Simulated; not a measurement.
**Phonons of YZnAu in the AlB2 type**

The plan: relax YZnAu in the AlB2 type, check its phonons, and, if the lattice is stable, compute its Eliashberg function and ρ(T).

Program: an electronic-structure code. Level of theory: DFT PBE, scalar-relativistic, plane waves, PAW; PAW set soft_1. Results are calculated unless marked as measured.

The structure was built from a prototype and need not be the compound's stable phase.

### 1. The structure

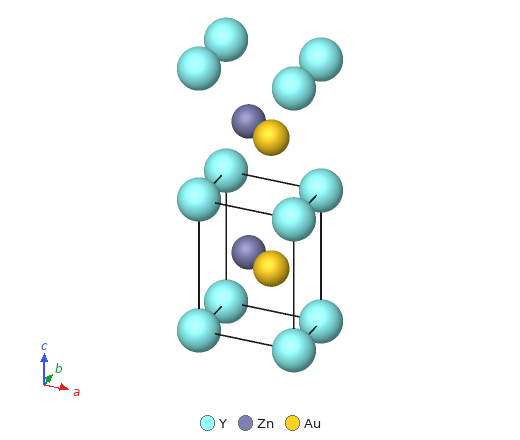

The cell as given, slightly off an axis (yttrium teal, zinc blue, gold yellow). 1×1×2 cells are drawn. Some periodic images of atoms are drawn too.

Structure file:

```
Y Zn Au
1.0
     4.15408    0.00000    0.00000
    -2.07704    3.59754    0.00000
     0.00000    0.00000    4.36178
Y Zn Au
1 1 1
Direct
  0.00000 0.00000 0.00000
  0.33333 0.66667 0.50000
  0.66667 0.33333 0.50000
```

### 2. Relaxation

Lattice constant and positions set the bands and the force constants, so the cell is relaxed first.

Input file input.yaml:

```yaml
crystal:
  lattice:
    - [4.15408, 0.0, 0.0]
    - [-2.07704, 3.59754, 0.0]
    - [0.0, 0.0, 4.36178]
  atoms:
    - { symbol: "Y", position: [0.0, 0.0, 0.0] }
    - { symbol: Zn, position: [0.33333333, 0.66666667, 0.5] }
    - { symbol: Au, position: [0.66666667, 0.33333333, 0.5] }
kpoints:
  mp_grid: { grid: [9, 9, 8] }
hamiltonian:
  xc: pbe
  pseudopotentials: { kind: paw, paw: { folder: soft_1 } }
scf:
  occupations: { method: gaussian, width: 0.1 }
output:
  forces: true
  stress: true
  eigenvalues: true
relax:
  adjacent_minimum: "off"
  f_tol: 0.005
  max_steps: 80
  cell: { stress_tol: 0.05 }
```

The run is started by

```
dft run input.yaml --threads 4 --pin off --max-ram 12288MiB --backend cpu --events-out ev --progress --plain --runs-dir out
```

Numbers of over 12 decimals in the logs are rounded to 6 here.

What it wrote:

```text
Engine: dft, aarch64-unknown-linux-gnu
Pseudopotentials: kind: paw
Pseudopotential: Y, paw, valence charge 11, recommended cutoff 420 eV (normal), soft_1/Y.paw
Pseudopotential: Zn, paw, valence charge 12, recommended cutoff 420 eV (normal), soft_1/Zn.paw
Pseudopotential: Au, paw, valence charge 19, recommended cutoff 420 eV (normal), soft_1/Au.paw
Functional definition: PBE
  parameter kappa = 0.804
  parameter beta = 0.066725
  exchange = pbe_x(kappa = kappa, mu = beta*pi^2/3)
  correlation = pbe_c(beta = beta)
Crystal: 3 atoms, lattice volume = 65.184 Å³
Basis set: ecut = 420 eV, 1245 PW (Γ), exchange–correlation on 60×60×60 points (8 copies of the dense FFT grid, shifted against one another)
Bands: 26, of which v1, the nominal top of the filled ones, is band 21 counted from 1 (20 counted from 0)
Symmetry: 12 space group operations
Space group: P-6m2 (ITA 187), of the structure as read, at distance tolerance 4.0e-5 Å
k-points: 60 of 648 (time reversal used)
Non-local potential: Y, projectors of the file, l = 0: 3, l = 1: 2, l = 2: 2, l = 3: 1
Non-local potential: Zn, projectors of the file, l = 0: 2, l = 1: 2, l = 2: 3, l = 3: 1
Non-local potential: Au, projectors of the file, l = 0: 3, l = 1: 2, l = 2: 2, l = 3: 1
PAW form: soft (Blöchl's): semilocal exchange-correlation on the pseudo side does not see the compensation charge
PAW one-centre angular grid: Y, 590 points (default); XC on 64 Gauss nodes
PAW one-centre angular grid: Zn, 590 points (default); XC on 64 Gauss nodes
PAW one-centre angular grid: Au, 590 points (default); XC on 64 Gauss nodes
Initial density: superposition of atomic densities (chi_scale 0.1, normalization cell, long waves kept (reshape's long-wave potential 0.00 eV rms))
Initial wavefunctions: pseudopotential atomic-orbital guess
Functional: x = pbe(κ = 0.804, μ = 0.219515), c = pbe(β = 0.066725)
SCF iter   1: F=—  HF=-20329.980451 eV  |F-HF|=—  |Δ(HF+E_count)|=         —  Δρ=2.49e-1  dr2=8.16e1  ethr=3.10e-3  ⟨swp⟩=5.0  Hψ=6549  notcnv=0
preconditioner: auto → Kerker (q_TF=auto, 2.536 Å⁻¹)  [metal: Δε(μ)=0.012 eV  Ē_g=10.371 eV  σ=0.100 eV  W_gap=0.07  n_scr=20 (ndim 8)  ℏωp=26.0 eV  f_vac=0.000  D(μ)=7.58/eV (n_scr^D=96)]
SCF iter   2: F=—  HF=-20323.852394 eV  |F-HF|=—  |Δ(HF+E_count)|=    6.13e0  Δρ=1.26e-1  dr2=2.29e1  ethr=3.10e-3  ⟨swp⟩=2.9  Hψ=3646  notcnv=0  defer=7
SCF iter   3: F=—  HF=-20321.104900 eV  |F-HF|=—  |Δ(HF+E_count)|=    2.75e0  Δρ=4.40e-2  dr2=3.43e0  ethr=3.10e-3  ⟨swp⟩=2.8  Hψ=3172  notcnv=0  defer=14
SCF iter   4: F=—  HF=-20320.571004 eV  |F-HF|=—  |Δ(HF+E_count)|=   5.34e-1  Δρ=2.68e-2  dr2=9.22e-1  ethr=3.10e-3  ⟨swp⟩=2.1  Hψ=3077  notcnv=0  defer=27
SCF iter   5: F=—  HF=-20320.334096 eV  |F-HF|=—  |Δ(HF+E_count)|=   2.37e-1  Δρ=9.40e-3  dr2=4.30e-2  ethr=2.20e-3  ⟨swp⟩=2.7  Hψ=3129  notcnv=0  defer=31
SCF iter   6: F=—  HF=-20320.334595 eV  |F-HF|=—  |Δ(HF+E_count)|=   5.00e-4  Δρ=3.40e-3  dr2=1.72e-2  ethr=1.02e-4  ⟨swp⟩=2.0  Hψ=2745  notcnv=0  defer=30
SCF iter   7: F=—  HF=-20320.330082 eV  |F-HF|=—  |Δ(HF+E_count)|=   4.51e-3  Δρ=6.28e-4  dr2=3.75e-4  ethr=4.09e-5  ⟨swp⟩=2.1  Hψ=2086  notcnv=0  defer=30
SCF iter   8: F=—  HF=-20320.330058 eV  |F-HF|=—  |Δ(HF+E_count)|=   2.35e-5  Δρ=3.15e-4  dr2=7.46e-5  ethr=8.92e-7  ⟨swp⟩=2.1  Hψ=2353  notcnv=0  defer=30
SCF iter   9: F=—  HF=-20320.330049 eV  |F-HF|=—  |Δ(HF+E_count)|=   8.99e-6  Δρ=1.13e-4  dr2=2.12e-5  ethr=1.78e-7  ⟨swp⟩=2.3  Hψ=2328  notcnv=0  defer=30
SCF iter  10: F=—  HF=-20320.330045 eV  |F-HF|=—  |Δ(HF+E_count)|=   3.96e-6  Δρ=2.85e-5  dr2=7.16e-7  ethr=5.04e-8  ⟨swp⟩=2.0  Hψ=2026  notcnv=0  defer=30
SCF iter  11: F=-20320.330045 eV  HF=-20320.330045 eV  |F-HF|=7.30e-9  |Δ(HF+E_count)|=   3.45e-8  Δρ=5.58e-6  dr2=2.72e-8  ethr=2.38e-10  ⟨swp⟩=9.1  Hψ=7344  notcnv=0
SCF 1 converged in 11 iterations: F = -20320.330045 eV  dr2 = 2.72e-8
  greatest PAW one-centre occupation: 1.000 electrons in one spin orbital (limit 2), on the Au atom at site 2 (counted from 0), in its partial waves of l = 0
relax step   1: F+E_penalty+E_count = -20320.33004507 eV  Δ(F+E_penalty+E_count) = +0.000e0 eV  max|allowed force component| = 1.018e-16 eV/Å  Δτ_max = 0.0000 Å  P = +5.621 GPa  Ω = 65.184 Å³  (11 SCF iters, dr2 threshold 1.00e-7 eV, accepted)
Crystal: 3 atoms, lattice volume = 66.718 Å³
Basis set: ecut = 420 eV, 1279 PW (Γ), exchange–correlation on 60×60×60 points (8 copies of the dense FFT grid, shifted against one another)
Initial density: handed on by an earlier stage of this run
Initial wavefunctions: those handed on with the density
iter 1 solved again at ethr=1.25e-4 eV; its pass at ethr=3.10e-3 eV (dr2=5.24e-2 eV) is discarded
SCF iter   1: F=—  HF=-20320.696659 eV  |F-HF|=—  |Δ(HF+E_count)|=         —  Δρ=6.48e-3  dr2=5.25e-2  ethr=1.25e-4  ⟨swp⟩=1.2  Hψ=9437  notcnv=0
preconditioner: auto → Kerker (q_TF=auto, 2.526 Å⁻¹)  [metal: Δε(μ)=0.035 eV  Ē_g=11.099 eV  σ=0.100 eV  W_gap=0.20  n_scr=20 (ndim 8)  ℏωp=25.7 eV  f_vac=0.000  D(μ)=2.28/eV (n_scr^D=20)]
SCF iter   2: F=—  HF=-20320.686408 eV  |F-HF|=—  |Δ(HF+E_count)|=   1.03e-2  Δρ=3.64e-3  dr2=1.69e-2  ethr=1.25e-4  ⟨swp⟩=1.1  Hψ=1564  notcnv=0
SCF iter   3: F=—  HF=-20320.681643 eV  |F-HF|=—  |Δ(HF+E_count)|=   4.77e-3  Δρ=1.04e-3  dr2=1.34e-3  ethr=4.01e-5  ⟨swp⟩=2.8  Hψ=2634  notcnv=0
SCF iter   4: F=—  HF=-20320.681359 eV  |F-HF|=—  |Δ(HF+E_count)|=   2.84e-4  Δρ=1.03e-3  dr2=4.20e-4  ethr=3.20e-6  ⟨swp⟩=2.0  Hψ=2416  notcnv=0
SCF iter   5: F=—  HF=-20320.681197 eV  |F-HF|=—  |Δ(HF+E_count)|=   1.63e-4  Δρ=2.44e-4  dr2=5.23e-5  ethr=1.00e-6  ⟨swp⟩=2.1  Hψ=2241  notcnv=0
SCF iter   6: F=—  HF=-20320.681153 eV  |F-HF|=—  |Δ(HF+E_count)|=   4.40e-5  Δρ=6.81e-5  dr2=3.19e-6  ethr=1.25e-7  ⟨swp⟩=2.4  Hψ=2539  notcnv=0
SCF iter   7: F=—  HF=-20320.681153 eV  |F-HF|=—  |Δ(HF+E_count)|=   2.95e-7  Δρ=2.32e-5  dr2=3.61e-7  ethr=7.59e-9  ⟨swp⟩=2.3  Hψ=2469  notcnv=0
SCF iter   8: F=-20320.681153 eV  HF=-20320.681153 eV  |F-HF|=2.27e-9  |Δ(HF+E_count)|=   2.72e-8  Δρ=1.02e-5  dr2=3.42e-8  ethr=7.14e-10  ⟨swp⟩=6.8  Hψ=7059  notcnv=0
SCF 2 converged in 8 iterations: F = -20320.681153 eV  dr2 = 3.42e-8
relax step   2: F+E_penalty+E_count = -20320.68115292 eV  Δ(F+E_penalty+E_count) = -3.511e-1 eV  max|allowed force component| = 1.243e-16 eV/Å  Δτ_max = 0.0000 Å  P = +0.624 GPa  Ω = 66.718 Å³  energy of the carried Pulay correction = -6.202e-4 eV  (8 SCF iters, dr2 threshold 3.00e-7 eV, accepted)
Crystal: 3 atoms, lattice volume = 65.469 Å³
Basis set: ecut = 420 eV, 1291 PW (Γ), exchange–correlation on 60×60×60 points (8 copies of the dense FFT grid, shifted against one another)
[...]
SCF iter   3: F=—  HF=-20320.857255 eV  |F-HF|=—  |Δ(HF+E_count)|=   2.61e-3  Δρ=7.29e-4  dr2=7.06e-4  ethr=2.20e-5  ⟨swp⟩=2.2  Hψ=2209  notcnv=0
SCF iter   4: F=—  HF=-20320.857090 eV  |F-HF|=—  |Δ(HF+E_count)|=   1.64e-4  Δρ=5.13e-4  dr2=1.08e-4  ethr=1.68e-6  ⟨swp⟩=2.0  Hψ=2558  notcnv=0
SCF iter   5: F=—  HF=-20320.857066 eV  |F-HF|=—  |Δ(HF+E_count)|=   2.38e-5  Δρ=2.23e-4  dr2=2.66e-5  ethr=2.57e-7  ⟨swp⟩=3.0  Hψ=2531  notcnv=0
SCF iter   6: F=—  HF=-20320.857060 eV  |F-HF|=—  |Δ(HF+E_count)|=   6.31e-6  Δρ=6.43e-5  dr2=3.24e-6  ethr=6.33e-8  ⟨swp⟩=2.3  Hψ=2471  notcnv=0
SCF iter   7: F=-20320.857060 eV  HF=-20320.857060 eV  |F-HF|=2.39e-8  |Δ(HF+E_count)|=   4.40e-7  Δρ=1.33e-5  dr2=1.41e-7  ethr=7.14e-10  ⟨swp⟩=5.9  Hψ=8813  notcnv=0
SCF 3 converged in 7 iterations: F = -20320.857060 eV  dr2 = 1.41e-7
relax step   3: F+E_penalty+E_count = -20320.85705972 eV  Δ(F+E_penalty+E_count) = -1.759e-1 eV  max|allowed force component| = 1.723e-16 eV/Å  Δτ_max = 0.0000 Å  P = +0.366 GPa  Ω = 65.469 Å³  energy of the carried Pulay correction = -2.936e-4 eV  (7 SCF iters, dr2 threshold 3.00e-7 eV, accepted)
[...]
relax step   4: F+E_penalty+E_count = -20320.96087309 eV  Δ(F+E_penalty+E_count) = -1.038e-1 eV  max|allowed force component| = 2.467e-17 eV/Å  Δτ_max = 0.0000 Å  P = +0.524 GPa  Ω = 64.068 Å³  energy of the carried Pulay correction = +9.609e-5 eV  (7 SCF iters, dr2 threshold 3.00e-7 eV, accepted)
[...]
relax step   5: F+E_penalty+E_count = -20320.98822440 eV  Δ(F+E_penalty+E_count) = -2.735e-2 eV  max|allowed force component| = 1.010e-16 eV/Å  Δτ_max = 0.0000 Å  P = +0.410 GPa  Ω = 63.089 Å³  energy of the carried Pulay correction = +3.678e-4 eV  (7 SCF iters, dr2 threshold 3.00e-7 eV, accepted)
[...]
relax step   6: F+E_penalty+E_count = -20320.98874573 eV  Δ(F+E_penalty+E_count) = -5.213e-4 eV  max|allowed force component| = 1.025e-16 eV/Å  Δτ_max = 0.0000 Å  P = +0.137 GPa  Ω = 63.184 Å³  energy of the carried Pulay correction = +3.282e-4 eV  (5 SCF iters, dr2 threshold 3.00e-7 eV, accepted)
[...]
relax step   7: F+E_penalty+E_count = -20320.98875872 eV  Δ(F+E_penalty+E_count) = -1.299e-5 eV  max|allowed force component| = 3.084e-18 eV/Å  Δτ_max = 0.0000 Å  P = -0.001 GPa  Ω = 63.274 Å³  energy of the carried Pulay correction = +2.962e-4 eV  (5 SCF iters, dr2 threshold 6.92e-8 eV, accepted)
Basis set: ecut = 420 eV, 1241 PW (Γ), exchange–correlation on 64×64×48 points (8 copies of the dense FFT grid, shifted against one another)
Initial wavefunctions: pseudopotential atomic-orbital guess (no wavefunctions were taken with the density)
iter 1 solved again at ethr=4.62e-7 eV; its pass at ethr=3.10e-3 eV (dr2=1.94e-4 eV) is discarded
SCF iter   1: F=—  HF=-20320.980215 eV  |F-HF|=—  |Δ(HF+E_count)|=         —  Δρ=2.21e-3  dr2=8.69e-5  ethr=4.62e-7  ⟨swp⟩=3.0  Hψ=10373  notcnv=0
preconditioner: auto → Kerker (q_TF=auto, 2.548 Å⁻¹)  [metal: Δε(μ)=0.029 eV  Ē_g=11.125 eV  σ=0.100 eV  W_gap=0.16  n_scr=20 (ndim 8)  ℏωp=26.4 eV  f_vac=0.000  D(μ)=2.49/eV (n_scr^D=20)]
SCF iter   2: F=—  HF=-20320.987158 eV  |F-HF|=—  |Δ(HF+E_count)|=   6.94e-3  Δρ=1.14e-3  dr2=2.99e-5  ethr=2.07e-7  ⟨swp⟩=2.0  Hψ=2368  notcnv=0
SCF iter   3: F=—  HF=-20320.989381 eV  |F-HF|=—  |Δ(HF+E_count)|=   2.22e-3  Δρ=1.88e-4  dr2=5.48e-6  ethr=7.11e-8  ⟨swp⟩=2.0  Hψ=2288  notcnv=0
SCF iter   4: F=—  HF=-20320.989407 eV  |F-HF|=—  |Δ(HF+E_count)|=   2.63e-5  Δρ=2.70e-5  dr2=3.71e-7  ethr=1.30e-8  ⟨swp⟩=2.0  Hψ=2215  notcnv=0
SCF iter   5: F=—  HF=-20320.989406 eV  |F-HF|=—  |Δ(HF+E_count)|=   1.14e-6  Δρ=1.14e-5  dr2=5.95e-8  ethr=8.84e-10  ⟨swp⟩=2.0  Hψ=2269  notcnv=0
SCF iter   6: F=—  HF=-20320.989406 eV  |F-HF|=—  |Δ(HF+E_count)|=   2.34e-8  Δρ=8.57e-6  dr2=2.16e-8  ethr=1.42e-10  ⟨swp⟩=2.0  Hψ=2269  notcnv=0
SCF iter   7: F=—  HF=-20320.989406 eV  |F-HF|=—  |Δ(HF+E_count)|=   5.65e-8  Δρ=1.59e-6  dr2=1.33e-9  ethr=5.14e-11  ⟨swp⟩=2.0  Hψ=1908  notcnv=0
SCF iter   8: F=—  HF=-20320.989406 eV  |F-HF|=—  |Δ(HF+E_count)|=   1.58e-9  Δρ=7.64e-7  dr2=8.04e-10  ethr=3.17e-12  ⟨swp⟩=2.0  Hψ=2194  notcnv=0
SCF iter   9: F=—  HF=-20320.989406 eV  |F-HF|=—  |Δ(HF+E_count)|=  1.16e-10  Δρ=2.26e-7  dr2=7.44e-11  ethr=1.91e-12  ⟨swp⟩=1.6  Hψ=1614  notcnv=0
SCF iter  10: F=-20320.989406 eV  HF=-20320.989406 eV  |F-HF|=7.28e-12  |Δ(HF+E_count)|=  7.28e-12  Δρ=3.56e-8  dr2=9.92e-13  ethr=1.00e-12  ⟨swp⟩=5.8  Hψ=6554  notcnv=0
SCF 8 converged in 10 iterations: F = -20320.989406 eV  dr2 = 9.92e-13
relax step   8: F+E_penalty+E_count = -20320.98940603 eV  Δ(F+E_penalty+E_count) = -6.473e-4 eV  max|allowed force component| = 2.621e-17 eV/Å  Δτ_max = 0.0000 Å  P = +0.009 GPa  Ω = 63.274 Å³  stress off target by 4.02e-2 GPa  SCF on the basis re-selected at this cell (its energy is not comparable with the rows above)  (10 SCF iters)
basis re-selected at this cell: Δ(F+E_penalty+E_count) = -6.473e-4 eV, ΔP = +0.010 GPa vs the last step (what re-selecting the basis moved, of the pressure what is left beyond the Pulay correction that the steps carried, after the strain that the cell walked since its last selection, with what the two solves' SCF thresholds leave and, on support functions, any second-order correction that the steps lacked; it is no measure of the basis error at this ecutwfc). The dense FFT grid was sized anew with the basis: this SCF ran on 32×32×24 points, the steps before it on 30×30×30, so part of this shift can come from that change (see relax.cell in the input reference). [rest of the remark cut]
SCF converged after 10 iterations
Free energy (F): -20320.989406 eV
Harris-Foulkes:  -20320.989406 eV  (|F-HF|=7.28e-12)
Internal energy: -20320.976977 eV  (E = F + TS)
E sigma→0 (E₀):  -20320.983191 eV
Entropy (-TS):   -0.012429 eV (-4.143 meV/atom)
Fermi energy:    13.122110 eV
--- Per-component energies (eV) ---
  E_band       = -364.958402
  E_kinetic    = 1040.137145
  E_local      = -4789.533637  (includes V_loc(G=0)·N_el)
  E_nonlocal   = 936.801227
  E_hartree    = 1907.841488
  E_xc         = -474.254196
  E_vxc        = -520.454971  (∫ρ·V_xc dr)
  E_paw        = -14440.436115  (= ΣΔE_a)
  E_vpaw       = -847.592544  (= ΣTr[D̂ρ^β])
  E_aug_tail   = 0.001439  (compensation charges beyond the density's cutoff)
  E_ewald      = -4501.534328
  E_smearing   = -0.012429  (= −TS)
  E_closure    = -0.000000  (closes the sum)
  Σ components = -20320.989406   (vs F -20320.989406, Δ=0.00e0)
--- Forces (eV/Å), atoms counted from 1 ---
  atom   1  Y      0.00000000     0.00000000     0.00000000
  atom   2  Zn     0.00000000     0.00000000     0.00000000
  atom   3  Au    -0.00000000     0.00000000     0.00000000
  max |Σ_I F_I| component: 3.24e-17 eV/Å
--- Stress (GPa, compression-positive) ---
        0.033078      -0.000000       0.000000
        0.000000       0.033078       0.000000
        0.000000       0.000000      -0.040197
  P = ⅓ Tr σ = 0.0087 GPa (0.087 kbar)
--- Band table (eV; the first three rows and the last of 60) ---
  k-point 0: bands = [... 17 lower, 8.8485, 8.8485, 12.9384, 12.9384, 13.4518, 16.0544, 16.6806, 16.6806, ... 1 higher]
  k-point 1: bands = [... 17 lower, 8.7765, 8.7765, 13.1921, 13.1921, 13.5763, 16.1672, 16.2127, 16.2127, ... 1 higher]
  k-point 2: bands = [... 17 lower, 8.6088, 8.6088, 13.0205, 13.8701, 13.8701, 15.5614, 15.5614, 15.9823, ... 1 higher]
  k-point 59: bands = [... 17 lower, 8.9551, 9.9408, 10.3009, 12.7027, 12.9114, 13.0220, 16.6933, 17.5013, ... 1 higher]
--- Relaxed structure (7 steps of the walk, 7 accepted, 1 SCFs on fresh bases) ---
  F+E_penalty+E_count = -20320.98940603 eV   max|allowed force component| = 2.621e-17 eV/Å   (the final SCF, on the basis selected at the relaxed cell)
  cell:  # Å, volume = 63.2741 Å³
    - [4.535461, 0.0, 0.0]
    - [-2.267730, 3.927824, 0.0]
    - [0.0, 0.0, 3.551832]
  atoms:
    - { symbol: Y, position: [0, 0, 0.0] }
    - { symbol: Zn, position: [0.333333, 0.666667, 0.500000] }
    - { symbol: Au, position: [0.666667, 0.333333, 0.500000] }
```

It took 27 s on 4 threads of Arm Neoverse V2, shared host; peak memory 0.5 GiB.

Step by step:

```csv
step,energy less that of the first step (eV),largest force component (eV/Å),pressure (GPa),volume (Å³)
1,0.0000,0.0000,5.62,65.18
2,-0.3511,0.0000,0.62,66.72
3,-0.5270,0.0000,0.37,65.47
4,-0.6308,0.0000,0.52,64.07
5,-0.6582,0.0000,0.41,63.09
6,-0.6587,0.0000,0.14,63.18
7,-0.6587,0.0000,0.00,63.27
8*,-0.6594,0.0000,0.01,63.27
```

Relaxation steps marked * repeat the geometry before them on a plane-wave basis chosen anew for their cell, so energy and pressure can jump there.

The run keeps the 12 symmetry operations that it works with, so distortions that break them were not tested.

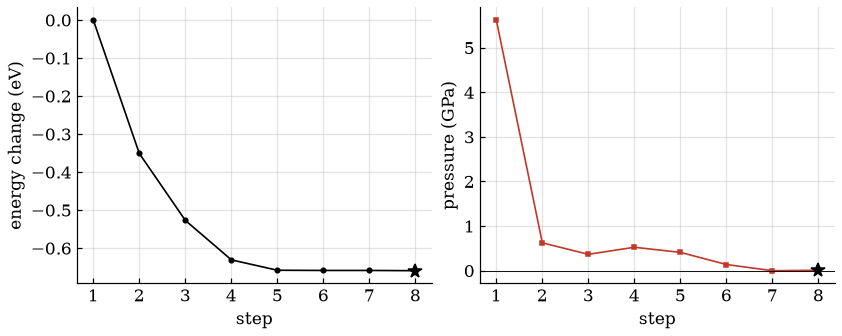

Energy and pressure along the relaxation. Stars mark steps on a basis chosen anew.

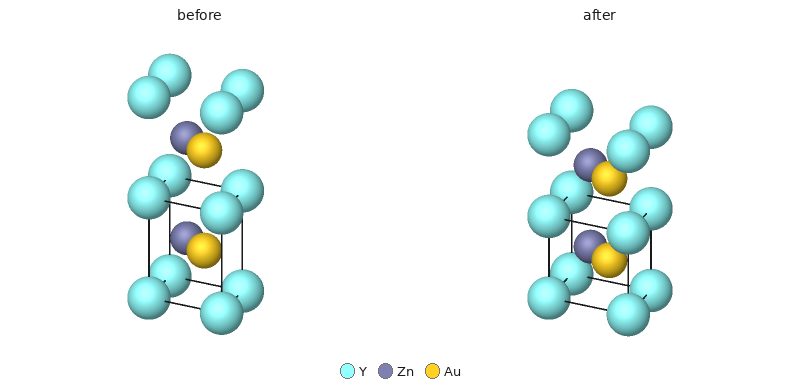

The structure before and after the relaxation, drawn at the same scale.

| cell as run | before | after | change |
| --- | --- | --- | --- |
| a (Å) | 4.154 | 4.535 | +9.2 % |
| b (Å) | 4.154 | 4.535 | +9.2 % |
| c (Å) | 4.362 | 3.552 | -18.6 % |
| volume (Å³/atom) | 21.73 | 21.09 | -2.9 % |

The relaxed structure:

```cif
data_structure
_symmetry_space_group_name_H-M 'P 1'
_symmetry_Int_Tables_number 1
_cell_length_a 4.5355
_cell_length_b 4.5355
_cell_length_c 3.5518
_cell_angle_alpha 90.000
_cell_angle_beta 90.000
_cell_angle_gamma 120.000
_cell_volume 63.27
loop_
_atom_site_label
_atom_site_type_symbol
_atom_site_fract_x
_atom_site_fract_y
_atom_site_fract_z
_atom_site_occupancy
Y1 Y 0.00000 0.00000 0.00000 1
Zn2 Zn 0.33333 0.66667 0.50000 1
Au3 Au 0.66667 0.33333 0.50000 1
```

Numbers from this step:

```yaml
pressure: 0.008653 GPa
volume_per_atom: 21.09 Å³/atom
metallic_on_mesh: yes
gap_on_the_k_mesh: 0 eV
```

The largest force is now zero by symmetry and the largest stress component 0.040 GPa.

(Continued in part 2 of 2.)

[Logs are printed without paths, hosts, clocks, repeated set-up lines and the standing remarks that a program may print on its own settings, such as how far it seeks lower states.]

[Hosts, paths, dates, database ids (printed as entryN), source tags and the programs' standing remarks are cut or masked in the printed files.]
